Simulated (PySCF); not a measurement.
Run report: SiN₂H₆, NMR shielding calculation

SiN₂H₆, SMILES N[SiH2]N, computed with GIAO PBE0/6-311+G(2d,p) NMR shielding, non-relativistic, gas phase (PySCF 2.14.0).

The geometry comes from this level: GFN2-xTB. It belongs to a series of runs on one base structure; here: PBE0/6-311+G(2d,p); aux def2-universal-jkfit. Figures and captions count atoms from 1; the log counts them from 0 in places.

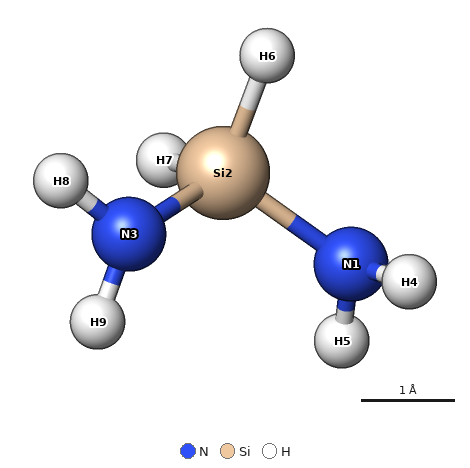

Figure 1. The structure as given in the input (ball-and-stick view, seen at a tilt; atoms are numbered from 1 in the order of the input).

## Input
```
{"job": {"kind": "nmr", "xc": "PBE0", "basis": "6-311+G(2d,p)", "pop": true, "scf": {"aux": "def2-universal-jkfit"}}, "charge": 0, "multiplicity": 1}
N      1.507952    -0.014291     0.232491
Si    -0.105777     0.582849     0.159556
N     -1.253052    -0.660824    -0.212607
H      1.710845    -0.748861     0.890450
H      2.011564    -0.178952    -0.623340
H     -0.471894     1.027746     1.500513
H     -0.037231     1.672508    -0.822326
H     -2.233242    -0.456084    -0.108468
H     -1.115603    -1.218096    -1.041450
```

The first line tells a small driver script what to run in PySCF; the rest is the geometry in Å.

Machine: 1 CPU thread, shared host.

Command:
```bash
OMP_NUM_THREADS=1 python <driver script> task.json out
```

## The program's output
```
final grid: 66144 points
cycle   1  E = -402.3875871757  dE =  1.027e-01  |g| = 5.574e-01  |ddm| = 2.164e+00
cycle   2  E = -402.3275750174  dE =  6.001e-02  |g| = 7.642e-01  |ddm| = 9.898e-01
cycle   3  E = -402.4522831961  dE = -1.247e-01  |g| = 3.861e-02  |ddm| = 5.913e-01
cycle   4  E = -402.4526030543  dE = -3.199e-04  |g| = 7.469e-03  |ddm| = 4.562e-02
cycle   5  E = -402.4526149721  dE = -1.192e-05  |g| = 2.476e-03  |ddm| = 1.025e-02
cycle   6  E = -402.4526161346  dE = -1.162e-06  |g| = 8.471e-04  |ddm| = 2.469e-03
cycle   7  E = -402.4526162635  dE = -1.290e-07  |g| = 3.113e-04  |ddm| = 7.172e-04
cycle   8  E = -402.4526162836  dE = -2.008e-08  |g| = 3.247e-05  |ddm| = 2.460e-04
cycle   9  E = -402.4526162839  dE = -2.578e-10  |g| = 5.557e-06  |ddm| = 4.004e-05
converged SCF energy = -402.4526162839

GIAO shielding tensors (ppm)
atom      isotropic    diamagn.    paramagn.     s11        s22        s33       span
  0 N      240.996     321.425     -80.429    223.874    235.815    263.299     39.424
  1 Si     377.004     877.418    -500.414    334.459    394.719    401.835     67.376
  2 N      235.488     320.094     -84.606    203.478    240.712    262.275     58.797
  3 H       31.569      32.915      -1.346     25.608     27.608     41.491     15.883
  4 H       31.419      33.070      -1.652     25.760     27.536     40.960     15.201
  5 H       26.984      29.083      -2.098     23.305     25.616     32.031      8.726
  6 H       26.475      28.673      -2.198     22.645     25.215     31.565      8.920
  7 H       31.910      31.937      -0.027     25.824     27.495     42.412     16.587
  8 H       31.942      32.885      -0.943     25.974     28.929     40.922     14.948
```

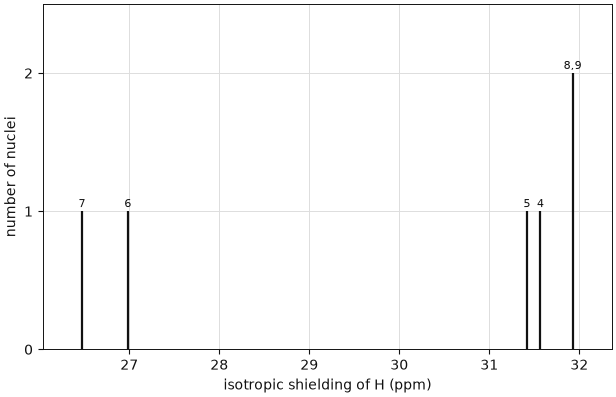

Figure 2. Isotropic shieldings of the hydrogen nuclei in this fixed geometry, labelled by atom number; shielding grows to the right, so chemical shift grows to the left. The least shielded is H7 (26.5 ppm), the most shielded H9 (31.9 ppm).

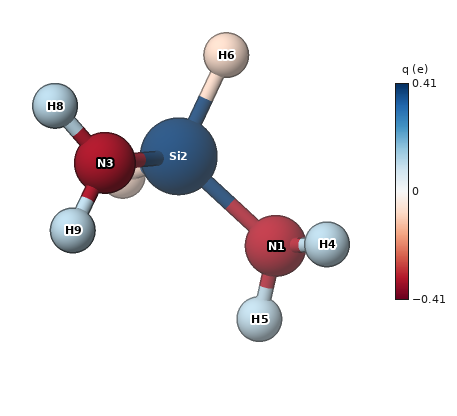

Figure 3. Hirshfeld charges, as the colour of each atom (ball-and-stick view, seen at a tilt; atoms are numbered from 1 in the order of the input). By element: N −0.33 to −0.32, Si +0.39 and H −0.09 to +0.11 e.

## Summary

| quantity | value |
| --- | --- |
| outcome | converged |
| total energy | −402.452616 hartree |
| HOMO | −7.29 eV |
| LUMO | 0.00 eV |
| dipole moment | 1.66 D |
| isotropic shielding, N | 235.5 to 241.0 ppm |
| isotropic shielding, Si | 377.0 ppm |
| isotropic shielding, H | 26.5 to 31.9 ppm |
| wall time | 6.3 s |
| peak memory | 0.49 GiB |

## Remarks

Settings chosen away from the usual ones: PBE0/6-311+G(2d,p); aux def2-universal-jkfit.

Hardware: one thread of Intel Xeon Platinum 8488C. The machine was shared with other jobs.
